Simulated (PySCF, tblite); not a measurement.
# C₅H₁₄AlFN₂: geometry, infrared bands and NMR shifts

Aim: predict the infrared bands and NMR shifts of C₅H₁₄AlFN₂ (`C=CC[N](CC)[Al@H-]([NH3+])[F]`).

Computed with tblite 0.8.0 and PySCF 2.14.0, with density-fitted response routines of our own, on a single molecule in the gas phase. Atoms are numbered from 0 throughout.

### Step 1. The molecule as given

23 atoms, charge 0, multiplicity 1; geometry from: force field or distance geometry start.

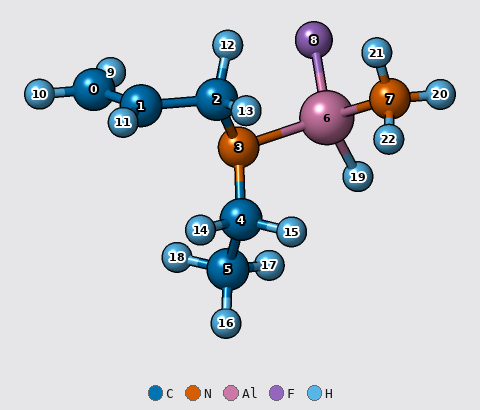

As it starts; carbon blue, nitrogen orange, aluminium pink, fluorine purple, hydrogen blue, atoms numbered.

### Step 2. Geometry optimisation with GFN2-xTB

Job settings and geometry (Å):

```
{"job": {"kind": "relax", "xc": "GFN2-xTB", "basis": "xTB"}, "charge": 0, "multiplicity": 1}
C      2.960900    -0.449100     1.000000
C      1.755600    -0.578300     1.578600
C      0.542700    -0.954700     0.802800
N      0.226800     0.093100    -0.212800
C     -0.370000     1.281600     0.430700
C     -0.059500     2.529000    -0.402200
Al    -0.924200    -0.644700    -1.596100
N     -2.363000    -1.600700    -0.782400
F      0.035400    -1.773200    -2.625700
H      3.062700    -0.594900    -0.064500
H      3.819900    -0.185500     1.591300
H      1.671900    -0.437400     2.662300
H      0.735700    -1.927900     0.319900
H     -0.323200    -1.097900     1.487900
H      0.049300     1.464200     1.440700
H     -1.472400     1.177000     0.559400
H     -0.446000     3.432000     0.123800
H     -0.527600     2.464700    -1.401600
H      1.043900     2.640600    -0.514000
H     -1.512200     0.523700    -2.495400
H     -3.105300    -1.803100    -1.497700
H     -2.021200    -2.503300    -0.388000
H     -2.784900    -1.028000    -0.007000
```

Run with:

```bash
$ OMP_NUM_THREADS=1 python probes_run.py task.json out
```

One launch serves the whole session: the jobs run in the order shown.

Output:

```text
step      E/eV     max force
  0    -803.73175    4.357
  1    -804.18029    2.940
  2    -804.48815    1.614
  3    -804.58916    0.976
  4    -804.64621    0.456
  5    -804.66941    0.365
  6    -804.68790    0.307
  7    -804.70002    0.259
  8    -804.70786    0.201
  9    -804.71460    0.239
 10    -804.72257    0.322
 11    -804.73379    0.382
 12    -804.74662    0.362
 13    -804.75797    0.255
 14    -804.76644    0.189
 15    -804.77378    0.182
 16    -804.78084    0.170
 17    -804.78584    0.172
 18    -804.78957    0.123
 19    -804.79361    0.156
 20    -804.79861    0.183
 21    -804.80388    0.141
 22    -804.80837    0.143
 23    -804.81221    0.155
 24    -804.81637    0.151
 25    -804.82105    0.160
 26    -804.82566    0.155
 27    -804.83005    0.152
 28    -804.83449    0.145
 29    -804.83886    0.150
 30    -804.84231    0.118
 31    -804.84459    0.105
 32    -804.84653    0.094
 33    -804.84897    0.112
 34    -804.85163    0.112
 35    -804.85373    0.103
 36    -804.85522    0.100
 37    -804.85662    0.103
 38    -804.85832    0.108
 39    -804.86037    0.116
 40    -804.86250    0.115
 41    -804.86453    0.125
 42    -804.86659    0.131
 43    -804.86892    0.119
 44    -804.87161    0.132
 45    -804.87450    0.157
 46    -804.87746    0.153
 47    -804.88064    0.139
 48    -804.88393    0.140
 49    -804.88718    0.131
 50    -804.89058    0.182
 51    -804.89388    0.168
 52    -804.89652    0.126
 53    -804.89858    0.134
 54    -804.89976    0.117
 55    -804.90192    0.109
 56    -804.90404    0.098
 57    -804.90725    0.118
 58    -804.90903    0.101
 59    -804.91100    0.111
 60    -804.91300    0.106
 61    -804.91516    0.104
 62    -804.91738    0.120
 63    -804.91962    0.097
 64    -804.92136    0.073
 65    -804.92259    0.103
 66    -804.92368    0.071
 67    -804.92490    0.081
 68    -804.92653    0.061
 69    -804.92745    0.069
 70    -804.92870    0.062
 71    -804.92980    0.060
 72    -804.93085    0.069
 73    -804.93162    0.060
 74    -804.93223    0.051
 75    -804.93284    0.051
 76    -804.93350    0.050
 77    -804.93415    0.060
 78    -804.93468    0.057
 79    -804.93522    0.058
 80    -804.93580    0.057
 81    -804.93640    0.057
 82    -804.93682    0.048
 83    -804.93714    0.048
 84    -804.93746    0.045
 85    -804.93788    0.052
 86    -804.93835    0.052
 87    -804.93878    0.050
 88    -804.93919    0.040
 89    -804.93965    0.050
 90    -804.94028    0.062
 91    -804.94119    0.088
 92    -804.94229    0.125
 93    -804.94350    0.104
 94    -804.94462    0.103
 95    -804.94579    0.090
 96    -804.94680    0.076
 97    -804.94772    0.070
 98    -804.94836    0.058
 99    -804.94906    0.063
100    -804.94971    0.053
101    -804.95024    0.041
102    -804.95053    0.037
103    -804.95070    0.044
104    -804.95099    0.043
105    -804.95143    0.051
106    -804.95194    0.036
107    -804.95224    0.033
108    -804.95245    0.034
109    -804.95263    0.039
110    -804.95295    0.052
111    -804.95345    0.053
112    -804.95413    0.077
113    -804.95490    0.062
114    -804.95569    0.058
115    -804.95660    0.061
116    -804.95769    0.091
117    -804.95867    0.107
118    -804.95900    0.123
119    -804.96104    0.076
120    -804.96231    0.071
121    -804.96526    0.091
122    -804.96737    0.097
123    -804.96900    0.083
124    -804.96992    0.079
125    -804.97048    0.063
126    -804.97106    0.079
127    -804.97169    0.055
128    -804.97256    0.057
129    -804.97331    0.064
130    -804.97483    0.076
131    -804.97661    0.098
132    -804.97903    0.115
133    -804.98093    0.127
134    -804.98237    0.135
135    -804.98499    0.101
136    -804.98750    0.101
137    -804.98987    0.131
138    -804.99301    0.107
139    -804.99692    0.150
140    -805.00084    0.202
141    -804.99670    0.276
142    -805.00640    0.150
143    -805.00893    0.108
144    -805.01206    0.258
145    -805.01730    0.169
146    -805.02021    0.197
147    -805.02612    0.171
148    -805.02937    0.156
149    -805.03260    0.110
150    -805.03517    0.127
151    -805.03811    0.189
152    -805.04058    0.177
153    -805.04302    0.112
154    -805.04622    0.134
155    -805.04945    0.130
156    -805.05314    0.121
157    -805.05641    0.135
158    -805.05902    0.123
159    -805.06208    0.139
160    -805.06565    0.112
161    -805.06979    0.107
162    -805.07239    0.114
163    -805.07515    0.113
164    -805.07725    0.100
165    -805.07919    0.095
166    -805.08104    0.091
167    -805.08293    0.100
168    -805.08462    0.090
169    -805.08650    0.093
170    -805.08835    0.107
171    -805.09039    0.108
172    -805.09239    0.123
173    -805.09407    0.086
174    -805.09532    0.066
175    -805.09645    0.072
176    -805.09756    0.081
177    -805.09860    0.059
178    -805.09934    0.051
179    -805.09973    0.047
180    -805.10024    0.044
181    -805.10065    0.043
182    -805.10103    0.045
183    -805.10136    0.046
184    -805.10163    0.029
185    -805.10183    0.026
186    -805.10199    0.027
187    -805.10215    0.023
188    -805.10229    0.027
189    -805.10244    0.025
190    -805.10255    0.021
191    -805.10267    0.020
192    -805.10280    0.026
193    -805.10297    0.034
194    -805.10314    0.041
195    -805.10329    0.036
196    -805.10347    0.029
197    -805.10370    0.028
198    -805.10395    0.035
199    -805.10421    0.039
200    -805.10448    0.033
201    -805.10479    0.029
202    -805.10513    0.041
203    -805.10548    0.043
204    -805.10581    0.045
205    -805.10619    0.045
206    -805.10668    0.048
207    -805.10741    0.051
208    -805.10812    0.067
209    -805.10872    0.068
210    -805.10913    0.063
211    -805.10973    0.044
212    -805.11035    0.057
213    -805.11095    0.061
214    -805.11146    0.068
215    -805.11229    0.092
216    -805.11278    0.083
217    -805.11378    0.077
218    -805.11485    0.115
219    -805.11578    0.063
220    -805.11680    0.125
221    -805.11813    0.102
222    -805.11953    0.073
223    -805.12056    0.071
224    -805.12128    0.099
225    -805.12143    0.149
226    -805.12128    0.126
227    -805.12248    0.038
228    -805.12267    0.041
229    -805.12293    0.062
230    -805.12326    0.054
231    -805.12370    0.038
232    -805.12401    0.048
233    -805.12442    0.049
234    -805.12477    0.035
235    -805.12515    0.045
236    -805.12564    0.059
237    -805.12612    0.074
238    -805.12691    0.085
239    -805.12777    0.065
240    -805.12888    0.062
241    -805.12938    0.060
242    -805.12988    0.039
243    -805.13017    0.043
244    -805.13050    0.033
245    -805.13081    0.035
246    -805.13111    0.033
247    -805.13134    0.024
248    -805.13151    0.021
249    -805.13166    0.020
250    -805.13176    0.023
251    -805.13184    0.027
252    -805.13192    0.027
253    -805.13201    0.023
254    -805.13212    0.020
255    -805.13227    0.026
256    -805.13247    0.028
257    -805.13270    0.026
258    -805.13291    0.027
259    -805.13305    0.021
260    -805.13313    0.015
261    -805.13320    0.015
262    -805.13325    0.016
263    -805.13330    0.017
264    -805.13335    0.019
265    -805.13341    0.020
266    -805.13348    0.029
267    -805.13358    0.029
268    -805.13368    0.030
269    -805.13379    0.024
270    -805.13390    0.023
271    -805.13403    0.031
272    -805.13418    0.031
273    -805.13433    0.027
274    -805.13444    0.017
275    -805.13451    0.014
276    -805.13455    0.013
277    -805.13457    0.008
```

The steps of the relaxation: (not every step is listed)

```tsv
step	energy from step 0 (eV)	largest force (eV/Å)
0	0.0000	4.3571
1	-0.4485	2.9404
2	-0.7564	1.6137
3	-0.8574	0.9763
4	-0.9145	0.4555
5	-0.9377	0.3648
6	-0.9561	0.3073
7	-0.9683	0.2587
8	-0.9761	0.2008
34	-1.1199	0.1122
60	-1.1812	0.1062
86	-1.2066	0.0525
112	-1.2224	0.0767
138	-1.2613	0.1070
164	-1.3455	0.1001
190	-1.3708	0.0205
216	-1.3810	0.0834
242	-1.3981	0.0392
268	-1.4019	0.0302
272	-1.4024	0.0307
273	-1.4026	0.0266
274	-1.4027	0.0170
275	-1.4028	0.0142
276	-1.4028	0.0131
277	-1.4028	0.0079
```

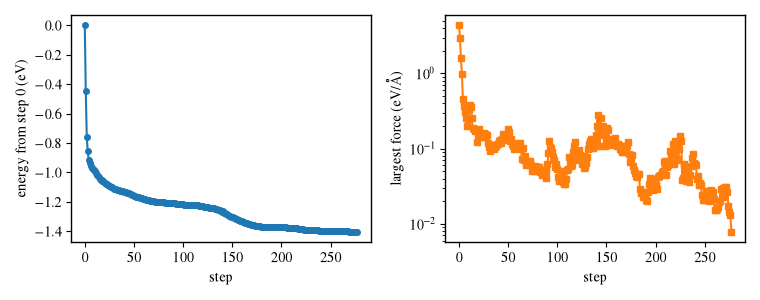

Energy and largest force along the relaxation.

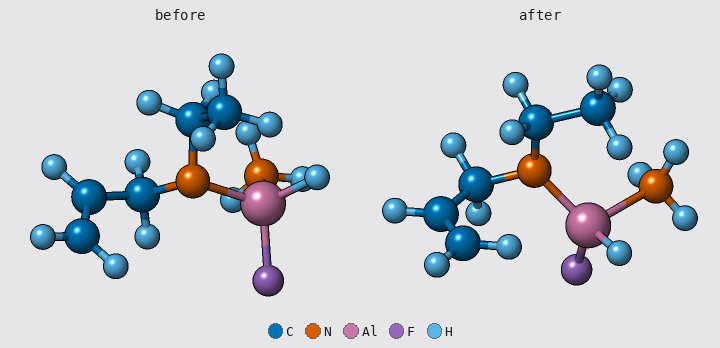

Before and after, at one scale.

Distances of close pairs at the start and the end, largest changes first:

```tsv
bond	before (Å)	after (Å)	change (Å)
Al6–N7	1.909	2.077	+0.167
Al6–F8	1.804	1.667	-0.137
N3–Al6	1.945	1.813	-0.132
Al6–H19	1.587	1.534	-0.053
C2–N3	1.493	1.449	-0.044
N7–H22	1.052	1.014	-0.038
N7–H20	1.051	1.016	-0.034
N3–C4	1.477	1.449	-0.029
```

The final coordinates are the input of the step that follows.

### Step 3. Harmonic vibrations with GFN2-xTB

Job settings and geometry (Å):

```
{"job": {"kind": "ir", "xc": "GFN2-xTB", "basis": "xTB"}, "charge": 0, "multiplicity": 1}
C      2.789776    -0.242798     0.529027
C      2.071638    -0.656958     1.554286
C      0.581744    -0.876174     1.505920
N     -0.112761    -0.142125     0.467164
C     -0.223614     1.267066     0.784269
C     -0.987003     1.999584    -0.306721
Al    -0.228449    -0.935228    -1.159388
N     -2.223272    -0.835935    -1.728971
F     -0.258941    -2.602110    -1.155116
H      2.317366    -0.023707    -0.418848
H      3.856878    -0.109794     0.583228
H      2.537862    -0.887504     2.503929
H      0.413356    -1.946771     1.327943
H      0.155136    -0.634451     2.492830
H      0.772871     1.718878     0.895834
H     -0.743744     1.392599     1.749244
H     -0.922758     3.076196    -0.168353
H     -2.036175     1.709768    -0.291239
H     -0.557421     1.731212    -1.270391
H      0.465712    -0.323496    -2.382936
H     -2.254217    -1.297795    -2.633588
H     -2.732266    -1.417007    -1.065074
H     -2.686470     0.063535    -1.802970
```

Output:

```text
mode    cm-1     km/mol
  1      47.5      7.10
  2      57.1      7.29
  3      76.5      2.14
  4      78.8      0.24
  5     106.2      5.82
  6     112.8     10.24
  7     133.6      1.28
  8     153.1      2.28
  9     169.7     17.47
 10     182.7      4.41
 11     254.6      0.34
 12     287.4      2.47
 13     323.3      0.38
 14     349.7     15.51
 15     379.9     39.80
 16     392.2     95.57
 17     419.8      1.03
 18     522.6     24.85
 19     555.8     33.27
 20     583.5    246.89
 21     657.1     45.52
 22     664.4    172.95
 23     769.9    338.29
 24     844.9      1.89
 25     885.5     16.47
 26     914.8     16.18
 27     932.5      8.77
 28     985.7      9.31
 29    1009.8     15.10
 30    1035.2     23.22
 31    1097.1      2.97
 32    1133.7     31.70
 33    1142.6     43.34
 34    1168.0     43.61
 35    1200.3    279.66
 36    1252.3      2.11
 37    1260.5     47.73
 38    1280.6      3.06
 39    1323.7     16.75
 40    1352.0      4.22
 41    1387.9      6.79
 42    1393.5      0.25
 43    1445.1      1.66
 44    1474.5     23.17
 45    1481.3     16.43
 46    1484.6     43.75
 47    1494.0      9.09
 48    1512.3      4.08
 49    1713.0      8.84
 50    1828.4    263.75
 51    2807.4     92.52
 52    2829.0     94.15
 53    2867.0     87.69
 54    2885.9     41.38
 55    3006.3     64.63
 56    3013.3     23.88
 57    3031.1     41.71
 58    3042.3     41.16
 59    3053.0     45.29
 60    3114.4     60.42
 61    3362.6     24.11
 62    3396.6     21.00
 63    3421.0     15.55
```

Which atoms move in the most intense modes:

```tsv
cm⁻¹	km/mol	atoms
392	95.6	H21 30 %, Al6 28 %, N7 21 %
584	246.9	H19 63 %
664	172.9	H19 58 %, F8 25 %, Al6 10 %
770	338.3	Al6 46 %, F8 30 %, H19 16 %
1200	279.7	H21 29 %, H20 29 %, H22 26 %, N7 16 %
1828	263.8	H19 96 %
2807	92.5	H15 76 %, H14 16 %
2829	94.2	H13 90 %
```

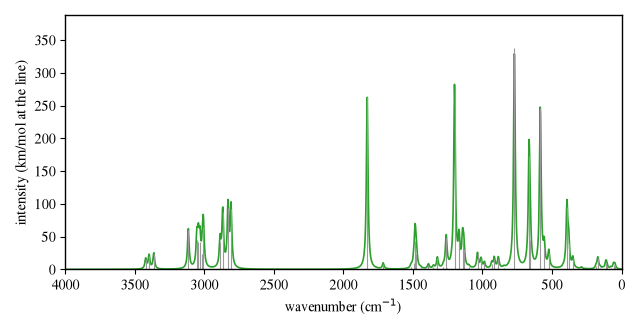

The infrared spectrum from these modes, unscaled. Lines are broadened to a width of 14 cm⁻¹ (Lorentzian).

### Step 4. NMR shieldings: PBE0/pcSseg-1

Settings changed since step 3:

```diff
@@ -1,2 +1,2 @@
-{"job": {"kind": "ir", "xc": "GFN2-xTB", "basis": "xTB"}, "charge": 0, "multiplicity": 1}
+{"job": {"kind": "nmr", "xc": "PBE0", "basis": "pcSseg-1"}, "charge": 0, "multiplicity": 1}
 C      2.789776    -0.242798     0.529027
```

With the program's defaults for keys left out, this is: GIAO PBE0/pcSseg-1 NMR shielding, non-relativistic, gas phase.

Output:

```text
coarse grid: 18944 points
cycle   1  E = -650.0195052941  dE =  7.267e-01  |g| = 7.886e-01  |ddm| = 4.145e+00
cycle   2  E = -649.9200369092  dE =  9.947e-02  |g| = 1.138e+00  |ddm| = 1.812e+00
cycle   3  E = -650.1458671976  dE = -2.258e-01  |g| = 9.614e-02  |ddm| = 1.153e+00
cycle   4  E = -650.1474706878  dE = -1.603e-03  |g| = 3.880e-02  |ddm| = 9.798e-02
cycle   5  E = -650.1477979490  dE = -3.273e-04  |g| = 6.632e-03  |ddm| = 3.296e-02
cycle   6  E = -650.1478059416  dE = -7.993e-06  |g| = 2.750e-03  |ddm| = 6.901e-03
final grid: 176728 points
cycle   7  E = -650.2021225455  dE = -5.679e-05  |g| = 1.075e-02  |ddm| = 3.454e-02
cycle   8  E = -650.2021101884  dE =  1.236e-05  |g| = 1.319e-02  |ddm| = 1.839e-02
cycle   9  E = -650.2021488678  dE = -3.868e-05  |g| = 1.075e-03  |ddm| = 1.032e-02
cycle  10  E = -650.2021491059  dE = -2.381e-07  |g| = 3.673e-04  |ddm| = 1.067e-03
cycle  11  E = -650.2021491364  dE = -3.047e-08  |g| = 1.088e-04  |ddm| = 3.728e-04
cycle  12  E = -650.2021491391  dE = -2.700e-09  |g| = 3.146e-05  |ddm| = 1.145e-04
cycle  13  E = -650.2021491393  dE = -2.137e-10  |g| = 7.784e-06  |ddm| = 3.165e-05
converged SCF energy = -650.2021491393

GIAO shielding tensors (ppm)
atom      isotropic    diamagn.    paramagn.     s11        s22        s33       span
  0 C       68.855     257.067    -188.211    -50.820     80.156    177.230    228.050
  1 C       39.472     258.507    -219.035    -83.688     49.898    152.206    235.893
  2 C      130.445     243.746    -113.301    108.228    126.533    156.574     48.346
  3 N      219.615     330.345    -110.730    190.409    231.181    237.256     46.846
  4 C      138.447     244.817    -106.370    111.495    132.826    171.020     59.524
  5 C      167.004     252.095     -85.091    153.922    165.578    181.511     27.589
  6 Al     460.500     798.375    -337.875    405.492    465.084    510.925    105.433
  7 N      225.124     319.410     -94.286    220.114    224.756    230.502     10.388
  8 F      384.468     472.332     -87.864    358.351    365.370    429.683     71.333
  9 H       25.751      34.585      -8.835     23.174     24.460     29.618      6.444
 10 H       26.195      28.330      -2.135     23.849     25.485     29.250      5.401
 11 H       25.591      29.913      -4.323     24.153     25.386     27.233      3.080
 12 H       27.506      31.114      -3.607     22.301     27.681     32.536     10.235
 13 H       28.495      31.302      -2.808     22.961     28.044     34.479     11.518
 14 H       28.258      32.522      -4.264     22.883     29.203     32.689      9.806
 15 H       29.194      31.765      -2.570     24.800     27.415     35.367     10.568
 16 H       30.288      29.678       0.611     25.595     27.477     37.793     12.198
 17 H       30.726      33.337      -2.611     27.101     29.855     35.222      8.121
 18 H       30.245      33.846      -3.601     26.337     30.423     33.976      7.639
 19 H       27.507      32.361      -4.854     24.419     25.311     32.792      8.373
 20 H       29.650      28.206       1.444     23.569     25.622     39.761     16.192
 21 H       29.490      30.664      -1.174     24.596     25.915     37.960     13.364
 22 H       29.845      31.311      -1.466     23.507     26.995     39.034     15.527
```

Wall time 86 s (1 thread of Arm Neoverse N1, shared host); peak memory 1.1 GiB.

Shifts follow as δ = σ(reference) − σ, with reference shieldings (ppm) from runs at the same level and on the same kind of geometry: ¹H TMS 31.72, ¹³C TMS 186.9, ¹⁹F CFCl3 170.9, ¹⁵N NH3 267.7, ²⁷Al AlH4- 490.0. The references are single molecules in the gas phase, so shifts against H2O, NH3, PH3, H3PO4 or CFCl3 are not on the usual liquid scales and can be off by tens of ppm. Shifts against hydride references such as AlH4− lie on their own scale. Atoms listed in one row are averaged.

```tsv
atoms	environment	σ (ppm)	δ (ppm)
C1	alkene CH	39.5	147.5
C0	terminal =CH2 carbon	68.9	118.1
C2	allylic sp3 CH2 bonded to N	130.4	56.5
C4	sp3 CH2 bonded to N	138.4	48.5
C5	methyl carbon	167.0	19.9
H11	hydrogen on an alkene CH	25.59	6.13
H9	hydrogen on a terminal =CH2 carbon	25.75	5.97
H10	hydrogen on a terminal =CH2 carbon	26.19	5.52
H12	hydrogen on an allylic sp3 CH2 bonded to N	27.51	4.21
H19	hydrogen on an aluminium bonded to F, 2 N	27.51	4.21
H14	hydrogen on an sp3 CH2 bonded to N	28.26	3.46
H13	hydrogen on an allylic sp3 CH2 bonded to N	28.49	3.22
H15	hydrogen on an sp3 CH2 bonded to N	29.19	2.52
H20, H21, H22	hydrogen on a donor nitrogen of a Lewis adduct	29.66	2.05
H16, H17, H18	hydrogen on a methyl carbon	30.42	1.30
N3	nitrogen bonded to 2 C, Al	219.6	48.1
N7	donor nitrogen of a Lewis adduct	225.1	42.6
Al6	aluminium bonded to F, 2 N, H	460.5	29.5
F8	fluorine bonded to Al	384.5	-213.5
```

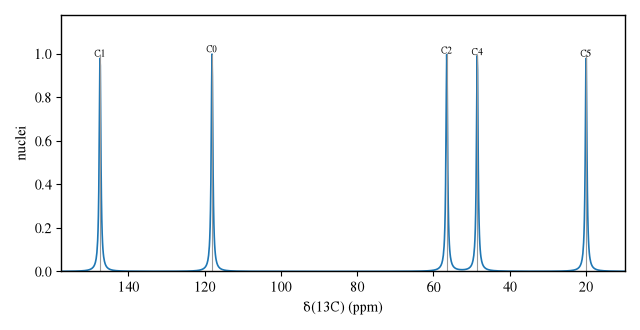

¹³C lines at the computed shifts, without couplings. Lines are broadened to a width of 0.51 ppm (Lorentzian).

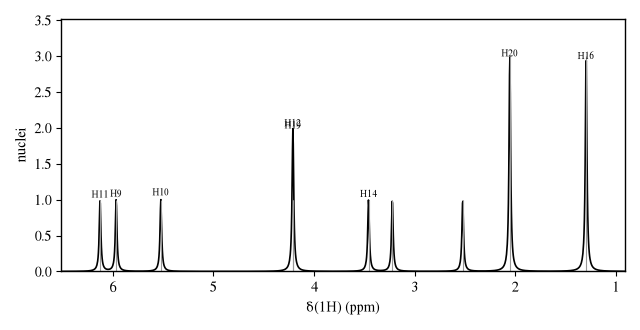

¹H lines at the computed shifts, without couplings. Lines are broadened to a width of 0.02 ppm (Lorentzian).

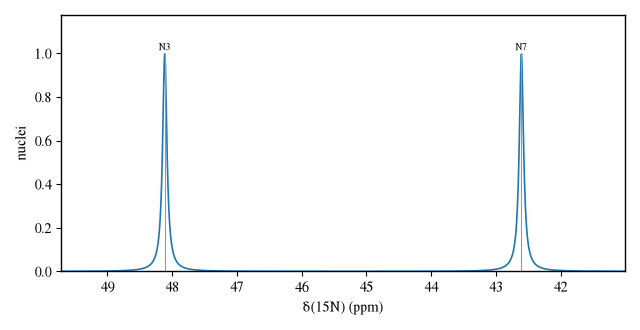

¹⁵N lines at the computed shifts, without couplings. Lines are broadened to a width of 0.08 ppm (Lorentzian).

Charges from the same density, by scheme (e):

```tsv
atoms	Mulliken	IAO	Hirshfeld	ESP fit
C0	-0.17	-0.32	-0.11	-0.49
C1	-0.26	-0.15	-0.04	0.02
C2	0.06	-0.15	-0.03	-0.29
N3	-0.90	-0.57	-0.24	-0.60
C4	0.01	-0.12	-0.03	0.33
C5	-0.32	-0.41	-0.12	-0.53
Al6	1.10	1.02	0.44	1.09
N7	-0.49	-0.62	-0.16	-0.88
F8	-0.53	-0.60	-0.33	-0.50
```

IAO charges:

C0 -0.32; C1 -0.15; C2 -0.15; N3 -0.57; C4 -0.12; C5 -0.41; Al6 1.02; N7 -0.62; F8 -0.60; H9 0.14; H10 0.15; H11 0.14; H12 0.15; H13 0.12; H14 0.12; H15 0.11; H16 0.15; H17 0.12; H18 0.14; H19 -0.28; H20 0.29; H21 0.29; H22 0.29

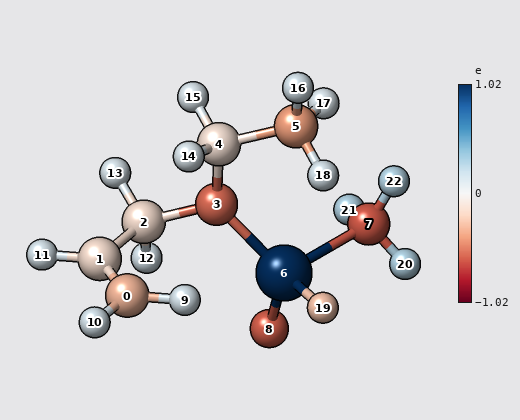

IAO charges, as colours on the atoms.

Mayer bond orders: C0–C1 1.99, C1–C2 1.01, C2–N3 0.99, N3–C4 0.97, C4–C5 1.07, N3–Al6 0.78, Al6–N7 0.34, Al6–F8 0.81.

### Step 5. Results

| quantity | value |
| --- | --- |
| strongest single infrared mode (GFN2-xTB) | 770 cm⁻¹, 338 km/mol |
| zero-point energy (GFN2-xTB) | 116.0 kcal/mol |
| ¹³C shifts against TMS (PBE0/pcSseg-1) | 147.5, 118.1, 56.5, 48.5, 19.9 ppm |
| ¹H shifts against TMS (PBE0/pcSseg-1, means over atoms taken as alike) | 6.13, 5.97, 5.52, 4.21, 4.21, 3.46, 3.22, 2.52, 2.05, 1.30 ppm |
| ¹⁵N shifts against NH3 (PBE0/pcSseg-1) | 48.1, 42.6 ppm |
| ²⁷Al shifts against AlH4- (PBE0/pcSseg-1) | 29.5 ppm |
| ¹⁹F shifts against CFCl3 (PBE0/pcSseg-1) | -213.5 ppm |

**Reading.** Relaxing lowered the energy by 1.403 eV in 277 steps; the close pair that moved most is Al6–N7, from 1.909 to 2.077 Å. No mode is imaginary among the 63: a minimum at this level. The strongest single mode, at 770 cm⁻¹, moves mainly Al6 and F8. GFN2-xTB is a fitted tight-binding method: band positions and strengths are rough. Its intensities can rank the bands wrongly. The most deshielded carbon is C1 (alkene CH), at 147.5 ppm: the olefinic region. The most deshielded hydrogen is H11 (hydrogen on an alkene CH), at 6.13 ppm: a vinylic proton, deshielded by the sp2 carbon and the C=C anisotropy.
